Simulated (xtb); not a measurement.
## Si₄NH₉: molecular dynamics (part 1 of 2)

Si₄NH₉, SMILES [SiH3]N1[SiH2][SiH2][SiH2]1, computed with GFN2-xTB (xtb 6.7.1).

The geometry was optimised with GFN2-xTB.

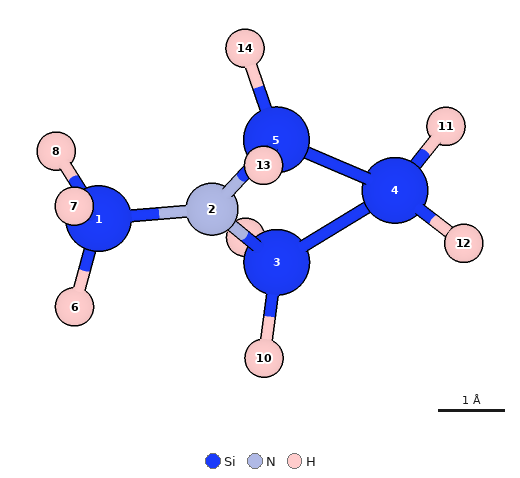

**Figure 1.** The input geometry (ball-and-stick view, seen at a tilt; atoms are numbered from 1 in the order of the input). Bond lengths as drawn: H–Si 1.46 to 1.47 Å, N–Si 1.73 to 1.77 Å and Si–Si 2.33 Å.

## Input file (coord)
```
$coord
     -1.439347697344      3.655524009999     -1.336244239984  si
     -0.248177731947      0.797256554718     -0.287805288781  n
      0.215220908334      0.031123789273      2.932401411149  si
      1.556472922548     -3.870234692279      1.416217449578  si
      0.465250571883     -1.779838550479     -2.292521248090  si
     -0.624819045846      5.602848986903      0.446428899682  h
     -0.407368260686      4.115086506246     -3.857970369730  h
     -4.207947648010      3.540496380793     -1.435587142356  h
     -2.179761290233      0.296743693350      4.314830557619  h
      1.967545046438      1.863666801367      4.062495428198  h
      0.130145438203     -6.148129460164      2.135333829043  h
      4.205453209526     -4.625936169516      1.804896318891  h
      2.360267929658     -0.984774078065     -4.158266748194  h
     -1.792953249784     -2.493833772146     -3.744227754289  h
$end
```

## File xtb.inp
```
$md
   temp=500
   time=0.2
   step=0.5
   dump=20
   hmass=1
   shake=0
   nvt=false
$end
```

Launch command:
```bash
xtb coord --gfn 2 --input xtb.inp --md --chrg 0 > out.txt
```

## The program's output
```
* xtb version 6.7.1
   ID    Z sym.   atoms
    1   14 si     1, 3-5
    2    7 n      2
    3    1 h      6-14

           -------------------------------------------------
          |                Calculation Setup                |
           -------------------------------------------------

          program call               : xtb coord --gfn 2 --input xtb.inp --md --chrg 0
          coordinate file            : coord
          omp threads                :                     1

molecular fragmentation (1/2 indicates fragments):
11111111121112
# atoms in fragment 1/2:    12     2
 fragment masses (1/2) :      133.40        2.02
CMA distance (Bohr)    :   0.066
constraining FC (au)   :  0.0500

           -------------------------------------------------
          |                 G F N 2 - x T B                 |
           -------------------------------------------------

      * Hamiltonian:
        H0-scaling (s, p, d)           1.850000    2.230000    2.230000
        zeta-weighting                 0.500000
      * Dispersion:
        s8                             2.700000
        a1                             0.520000
        a2                             5.000000
        s9                             5.000000
      * Repulsion:
        kExp                           1.500000    1.000000
        rExp                           1.000000
      * Coulomb:
        alpha                          2.000000
        third order                    shell-resolved
        anisotropic                    true
        a3                             3.000000
        a5                             4.000000
        cn-shift                       1.200000
        cn-exp                         4.000000
        max-rad                        5.000000

          ...................................................
          :                      SETUP                      :
          :.................................................:
          :  # basis functions                  53          :
          :  # atomic orbitals                  49          :
          :  # shells                           23          :
          :  # electrons                        30          :
          :  max. iterations                   250          :
          :  Hamiltonian                  GFN2-xTB          :
          :  restarted?                      false          :
          :  GBSA solvation                  false          :
          :  PC potential                    false          :
          :  electronic temp.          300.0000000     K    :
          :  accuracy                    1.0000000          :
          :  -> integral cutoff          0.2500000E+02      :
          :  -> integral neglect         0.1000000E-07      :
          :  -> SCF convergence          0.1000000E-05 Eh   :
          :  -> wf. convergence          0.1000000E-03 e    :
          :  Broyden damping             0.4000000          :
          :  net charge                          0          :
          :  unpaired electrons                  0          :
          ...................................................

 iter      E             dE          RMSdq      gap      omega  full diag
   1    -14.4390223 -0.144390E+02  0.678E+00    3.59       0.0  T
   2    -14.5834985 -0.144476E+00  0.382E+00    3.33       1.0  T
   3    -14.5860574 -0.255883E-02  0.263E+00    3.41       1.0  T
   4    -14.5827252  0.333221E-02  0.104E+00    3.37       1.0  T
   5    -14.5870074 -0.428220E-02  0.459E-01    3.51       1.0  T
   6    -14.5879112 -0.903863E-03  0.256E-01    3.46       1.0  T
   7    -14.5879427 -0.314813E-04  0.112E-01    3.47       1.0  T
   8    -14.5879555 -0.128319E-04  0.421E-02    3.48       1.0  T
   9    -14.5879580 -0.245573E-05  0.270E-02    3.47       1.0  T
  10    -14.5879565  0.145290E-05  0.221E-02    3.47       1.2  T
  11    -14.5879584 -0.181057E-05  0.579E-03    3.48       4.6  T
  12    -14.5879584 -0.410275E-07  0.164E-03    3.48      16.3  T
  13    -14.5879584 -0.622282E-08  0.619E-04    3.48      43.2  T
  14    -14.5879584 -0.408205E-09  0.317E-04    3.48      84.3  T

   *** convergence criteria satisfied after 14 iterations ***

         #    Occupation            Energy/Eh            Energy/eV
      -------------------------------------------------------------
         1        2.0000           -0.7853340             -21.3700
       ...           ...                  ...                  ...
         9        2.0000           -0.4250058             -11.5650
        10        2.0000           -0.4223817             -11.4936
        11        2.0000           -0.4174291             -11.3588
        12        2.0000           -0.4035386             -10.9808
        13        2.0000           -0.3673910              -9.9972
        14        2.0000           -0.3611988              -9.8287
        15        2.0000           -0.3419562              -9.3051 (HOMO)
        16                         -0.2142145              -5.8291 (LUMO)
        17                         -0.2042037              -5.5567
        18                         -0.2020284              -5.4975
        19                         -0.1683563              -4.5812
        20                         -0.1638572              -4.4588
       ...                                ...                  ...
        49                          1.0568264              28.7577
      -------------------------------------------------------------
                  HL-Gap            0.1277417 Eh            3.4760 eV
             Fermi-level           -0.2780853 Eh           -7.5671 eV

 SCC (total)                   0 d,  0 h,  0 min,  0.033 sec
 SCC setup                      ...        0 min,  0.000 sec (  0.463%)
 Dispersion                     ...        0 min,  0.000 sec (  0.347%)
 classical contributions        ...        0 min,  0.000 sec (  0.103%)
 integral evaluation            ...        0 min,  0.005 sec ( 14.275%)
 iterations                     ...        0 min,  0.017 sec ( 51.779%)
 molecular gradient             ...        0 min,  0.011 sec ( 32.215%)
 printout                       ...        0 min,  0.000 sec (  0.717%)

         :::::::::::::::::::::::::::::::::::::::::::::::::::::
         ::                     SUMMARY                     ::
         :::::::::::::::::::::::::::::::::::::::::::::::::::::
         :: total energy             -14.457520411924 Eh    ::
         :: gradient norm              0.000184435109 Eh/a0 ::
         :: HOMO-LUMO gap              3.476029698706 eV    ::
         ::.................................................::
         :: SCC energy               -14.587931056244 Eh    ::
         :: -> isotropic ES            0.057100965147 Eh    ::
         :: -> anisotropic ES         -0.002159003614 Eh    ::
         :: -> anisotropic XC          0.004215375842 Eh    ::
         :: -> dispersion             -0.013650483065 Eh    ::
         :: repulsion energy           0.130410644320 Eh    ::
         :: add. restraining           0.000000000000 Eh    ::
         :: total charge              -0.000000000000 e     ::
         :::::::::::::::::::::::::::::::::::::::::::::::::::::

           -------------------------------------------------
          |                Property Printout                |
           -------------------------------------------------

    * Orbital Energies and Occupations

         #    Occupation            Energy/Eh            Energy/eV
      -------------------------------------------------------------
         1        2.0000           -0.7853340             -21.3700
       ...           ...                  ...                  ...
         3        2.0000           -0.6805470             -18.5186
         4        2.0000           -0.6258335             -17.0298
         5        2.0000           -0.4982862             -13.5591
         6        2.0000           -0.4353710             -11.8470
         7        2.0000           -0.4340211             -11.8103
         8        2.0000           -0.4272770             -11.6268
         9        2.0000           -0.4250058             -11.5650
        10        2.0000           -0.4223817             -11.4936
        11        2.0000           -0.4174291             -11.3588
        12        2.0000           -0.4035386             -10.9808
        13        2.0000           -0.3673910              -9.9972
        14        2.0000           -0.3611988              -9.8287
        15        2.0000           -0.3419562              -9.3051 (HOMO)
        16                         -0.2142145              -5.8291 (LUMO)
        17                         -0.2042037              -5.5567
        18                         -0.2020284              -5.4975
        19                         -0.1683563              -4.5812
        20                         -0.1638572              -4.4588
        21                         -0.1618213              -4.4034
        22                         -0.1541994              -4.1960
        23                         -0.1477027              -4.0192
        24                         -0.1405185              -3.8237
        25                         -0.1326529              -3.6097
        26                         -0.1021457              -2.7795
       ...                                ...                  ...
        49                          1.0568264              28.7577
      -------------------------------------------------------------
                  HL-Gap            0.1277417 Eh            3.4760 eV
             Fermi-level           -0.2780853 Eh           -7.5671 eV

     #   Z          covCN         q      C6AA      α(0)
     1  14 si       3.797     0.500    96.857    18.829
     2   7 n        2.471    -0.559    35.276     8.820
     3  14 si       3.971     0.426    98.532    18.982
     4  14 si       3.722     0.288   102.448    19.379
     5  14 si       3.971     0.426    98.534    18.982
     6   1 h        0.919    -0.131     6.782     4.073
     7   1 h        0.919    -0.131     6.779     4.072
     8   1 h        0.917    -0.126     6.566     4.008
     9   1 h        0.916    -0.118     6.245     3.909
    10   1 h        0.917    -0.116     6.161     3.882
    11   1 h        0.916    -0.113     6.058     3.850
    12   1 h        0.916    -0.111     5.969     3.821
    13   1 h        0.917    -0.116     6.165     3.884
    14   1 h        0.916    -0.118     6.247     3.909

 Mol. C6AA /au·bohr⁶  :       4618.761610
 Mol. C8AA /au·bohr⁸  :     194631.886455
 Mol. α(0) /au        :        120.399873

Wiberg/Mayer (AO) data.
largest (>0.10) Wiberg bond orders for each atom
```

Cost: the xtb run behind this (14 atoms in its input) needed 13 s on one thread of Intel Xeon at 2.5 GHz (Skylake/Cascade Lake). The host was shared with other jobs, which can slow a run.
